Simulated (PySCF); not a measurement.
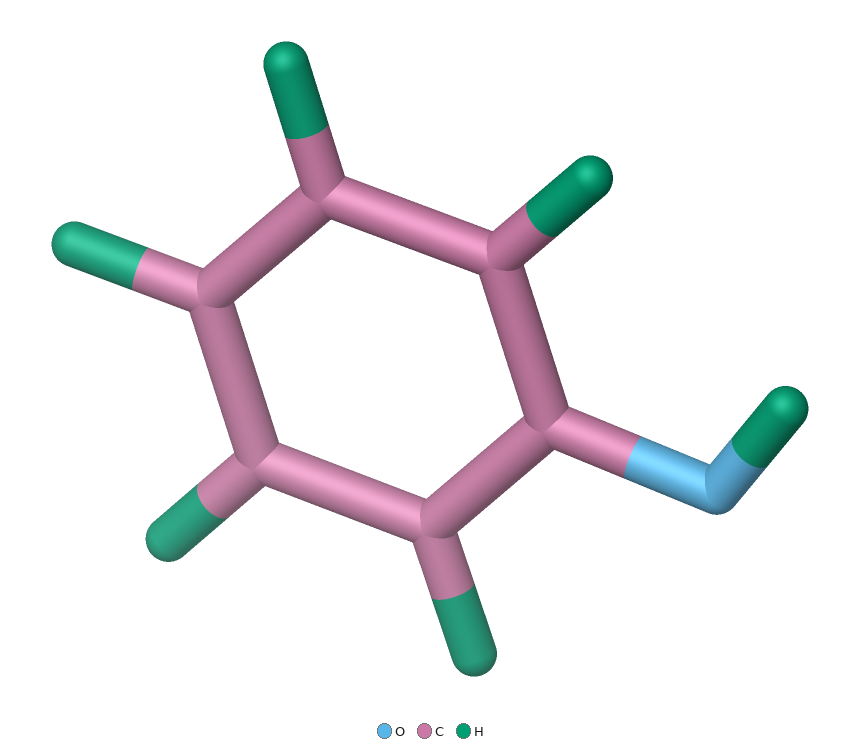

The computed structure is the end point of a GFN2-xTB optimisation. No frequency run is at hand to confirm it as a minimum.

Draw it as a skeletal formula.

SMILES: Oc1ccccc1

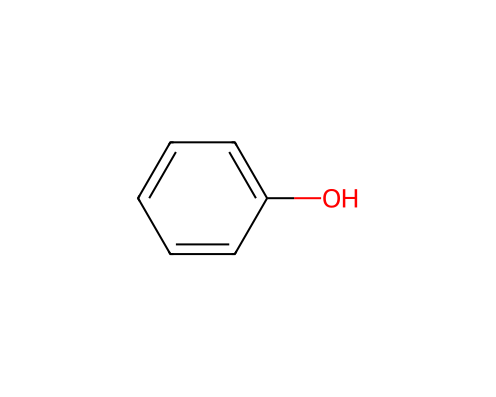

Time and hardware: the TDDFT wB97X-D/def2-SVPD run behind this (13 atoms in its input) took 29 s (wall time) on one thread (processor not recorded).
